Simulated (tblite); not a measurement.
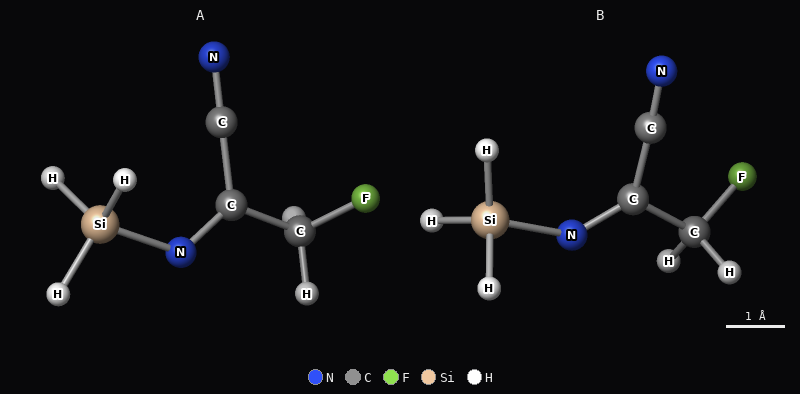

Two geometries of C3H5FN2Si, drawn at one scale. One is the start of a relaxation, the other its converged end. A ball-and-stick model, seen at a tilt.

These are results of tblite 0.8.0, GFN2-xTB geometry optimisation, gas phase, not measurements. 

> Which of the two is the end point?

Structure B is the relaxed one. The energy falls by 25.2 kJ/mol in 150 geometry steps. The largest move after the best rigid fit is that of an N atom, 1.36 Å. Largest moves by element: N 1.36 Å, F 1.16 Å, H 1.01 Å, C 0.78 Å, Si 0.27 Å. Some distances before and after: C–N 1.306 → 1.255 Å, C–C 1.464 → 1.433 Å, H–Si 1.486 → 1.460 Å, C–C 1.489 → 1.511 Å. Bond angles that change, for instance: C–N–Si 124.4° → 135.2°, N–Si–H 107.9° → 117.0°, N–Si–H 108.4° → 101.1°. Among other motions, groups turn about C–C by about 75°, N–Si by about 60°. The run took 0.67 s on 1 thread of Arm Neoverse V2, with other jobs on the host.
